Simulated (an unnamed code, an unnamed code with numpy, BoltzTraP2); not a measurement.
## KZnCl3 (invented, perovskite type): |S| of electrons against n = N_ionised, fitted and tested on a withheld row

System: KZnCl3 (invented, perovskite type), 1 K, 1 Zn and 3 Cl in the cell, space group Pm-3m. Cell as run: a = 4.867, b = 4.867, c = 4.867 Å, angles 90.0, 90.0, 90.0°, 5 atoms. From the study “KZnCl3 (invented, perovskite type): polar coupling, polarons and model mobilities”.

Method: DFT PBEsol, scalar-relativistic, plane waves, PAW (unnamed code). Settings shared by all rows: cutoff 420 eV. The relaxation-time mobilities include in-scattering, computed again from the inputs after a first pass without it. The continuum model cannot tell whether a carrier traps itself on a few atoms, as holes do in many halides and oxides. Two models stand side by side: the polaron model dresses the carrier and counts polar modes alone, while the relaxation-time model keeps the bare mass and adds acoustic and impurity scattering, so their mobilities need not agree. Hellwarth's formula also reads low where kT is well under the phonon energy, by about 3kT/2ħω. These are closed-form models on parabolic, isotropic bands, good for trends.

Parabolic valleys; elastic rates added, polar scattering with in-scattering (Rode's ladder).

Computed values, one withheld:

| n = N_ionised (cm⁻³) | \|S\| of electrons (μV/K) |
| --- | --- |
| 1.000e15 | 880 |
| 1.000e16 | ? |
| 1.000e17 | 484 |
| 1.000e18 | 295 |
| 1.000e19 | 133 |
| 1.000e20 | 34 |

**Question.** Choose a law, fit it, and give the withheld |S| of electrons (n = N_ionised = 1.000e16 cm⁻³).

**Law.** For a non-degenerate semiconductor the Seebeck coefficient moves by (k/e) ln 10 = 198 μV/K for each decade of carriers, a straight line in log10 n. Only rows with |S| over 200 μV/K (a picked bound, near the onset of degeneracy) and past any maximum of |S| are used. In symbols, S = c0 + c1 log10 n, with |S| of electrons in μV/K.

**Fit.** Least squares on 3 rows: the means are 16.6667 for log10 n and 553 for the value; the sums about the means are Sxx = 4.66667 and Sxy = -912. So c1 = Sxy/Sxx = -195.43 and c0 = 553 − c1 × 16.6667 = 3810.14.

| n = N_ionised (cm⁻³) | log10 n | computed | fit | computed − fit |
| --- | --- | --- | --- | --- |
| 1.000e15 | 15 | 880 | 878.7 | 1.3 |
| 1.000e17 | 17 | 484 | 487.8 | -3.8 |
| 1.000e18 | 18 | 295 | 292.4 | 2.6 |

The slope is -195 μV/K a decade, 99 % of the non-degenerate 198.

**Prediction.** At n = N_ionised = 1.000e16 cm⁻³, log10 n = 16, so the law predicts 683.3 μV/K. The computed value is 682 μV/K, 1.3 below the prediction (0.2 % of it). The row lies between fitted rows, so this is an interpolation.

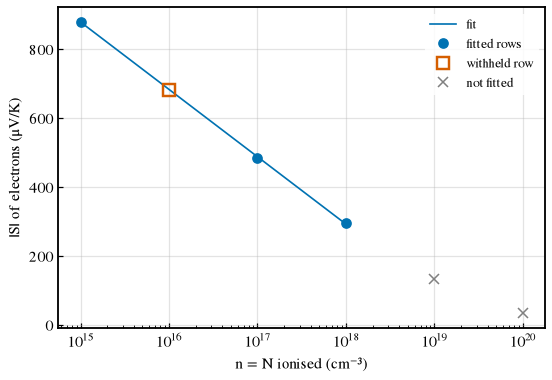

The rows, the fitted law and the withheld row.

Measured cost of this study's runs, whether or not they are used above (PBEsol, KZnCl3, 5 atoms), all on 4 threads of Intel Xeon Platinum 8259CL at 2.50GHz (Skylake/Cascade Lake), shared host:

| program | run | k-mesh | cutoff | dense mesh | runs | wall time |
| --- | --- | --- | --- | --- | --- | --- |
| unnamed code | SCF | 4×4×4 | 420 eV | – | 2 | 0.9 to 2.8 s each |
| unnamed code | cell relaxation | 6×6×6 | 420 eV | – | 3 | 2.4 to 7.8 s each |
| unnamed code | SCF | 6×6×6 | 420 eV | – | 1 | 0.82 s |
| unnamed code | SCF, dense-mesh levels and bands, from a saved state | 6×6×6 | 420 eV | 10×10×10 | 1 | 3.3 s |
| unnamed code | SCF and states at listed k-points, from a saved state | 6×6×6 | 420 eV | – | 1 | 3.9 s |
| BoltzTraP2 | BoltzTraP2 interpolation and integration | – | – | 10×10×10 | 1 | 4.7 s |
| unnamed code | SCF and states at listed k-points | 4×4×4 | 420 eV | – | 6 | 1.1 to 1.5 s each |
| unnamed code | DFPT phonons | 6×6×6 | 420 eV | – | 1 | 47 s |

[Hosts, paths, dates, database ids (printed as entryN), source tags and the programs' standing remarks are cut or masked in the printed files.]
